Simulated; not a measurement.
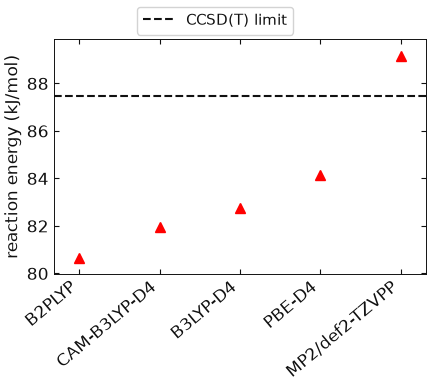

Electronic reaction energy of CH₈NPSSi (C[SiH2]NPS) + NH₃ (N) → CH₅N (CN) + SiPNH₆S ([SiH3]NPS) (SMILES in brackets) at several levels (functionals in def2-TZVPP unless a basis is named), isolated molecules at PBE0-D4 triple-zeta geometries, minima by their frequencies, no zero-point or thermal terms. The line is frozen-core CCSD(T) at the basis limit (MP2 extrapolated from triple and quadruple zeta, plus CCSD(T) less MP2 in a smaller set). B2PLYP holds a correlation term that converges slowly with the basis, so part of the distance to the limit is basis error. No dispersion term is added to B2PLYP. The distance of MP2/def2-TZVPP to the limit includes basis error.

Q: What do zero-point energy and temperature add?

A: Zero-point change 2.2 kJ/mol; at 298.15 K and 1 bar the CCSD(T) limit plus thermal terms gives an enthalpy of reaction of 87.0 and a free energy of 82.3 kJ/mol (harmonic PBE0-D4 modes, ideal gas).

Q: Give the values.

A:
```csv
level,kJ/mol,less CCSD(T) limit
B2PLYP,80.7,−6.8
CAM-B3LYP-D4,82.0,−5.5
B3LYP-D4,82.8,−4.7
PBE-D4,84.1,−3.3
MP2/def2-TZVPP,89.2,1.7
CCSD(T) limit,87.5,0.0
```

Caveats: one conformer of each flexible molecule.
